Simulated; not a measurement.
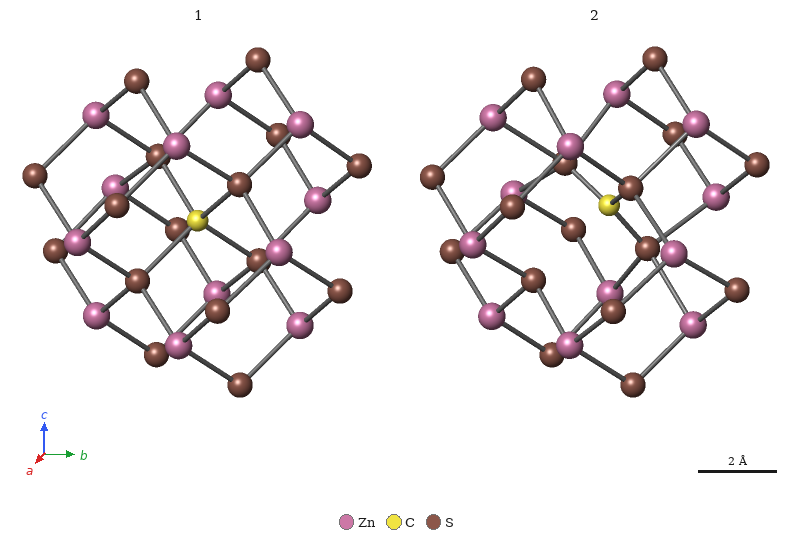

Two geometries of a defect cell of composition Zn₃₁CS₃₂ (cell charge +1), drawn at one scale. One is the start of a relaxation, the other its converged end. Style: ball-and-stick. Shown: the atoms within 5.0 Å of the atom that moves most (axes of the cell of the calculation (origin shifted)), slightly off an axis.

Level of theory: DFT, PBEsol, PAW, plane waves. Set-up: plane-wave cutoff 420 eV; k-point mesh 1 × 1 × 1; mesh shifted by (0.25, 0.25, 0.25); collinear spin; atoms relaxed in a fixed cell; force threshold 0.03 eV/Å; at most 80 steps.

Q: Which one is relaxed?

A: Structure 2 is the relaxed one. Over 13 geometry steps the energy falls by 1.771 eV per cell of the calculation. Largest force component: 1.4 eV/Å at the start, 0.016 eV/Å at the end. The C atom moves most: 0.59 Å along [−1 1 1]. By element the largest moves are C 0.59 Å, S 0.42 Å, Zn 0.18 Å. The cell stays as it was. Among the contacts that change: C–S 2.319 → 2.898 Å, C–S 2.356 → 1.790 Å, C–S 2.287 → 1.788 Å, C–S 2.265 → 1.789 Å. Among the angles between lasting bonds that change: Zn–S–C 107.4° → 120.7°, Zn–S–Zn 110.2° → 99.2°, Zn–S–Zn 108.6° → 99.0°. The run may lie on a higher electronic state than the lowest, so the end point isn't shown to be the ground-state structure.

Limits of the set-up: the cell is charged, on a uniform background, and energies carry no finite-size correction.

Time and hardware: the PBEsol relaxation behind this (64 atoms in its input) took 27 s (wall time) on one NVIDIA GB300 GPU, with 8 threads of Arm Neoverse V2. Command: `dft run in.yaml --threads 8 --pin off --max-ram 118750MiB --runs-dir r --events-out ev --progress --plain --backend cuda --devices 0,`. The host was shared with other jobs. The program was a development build.
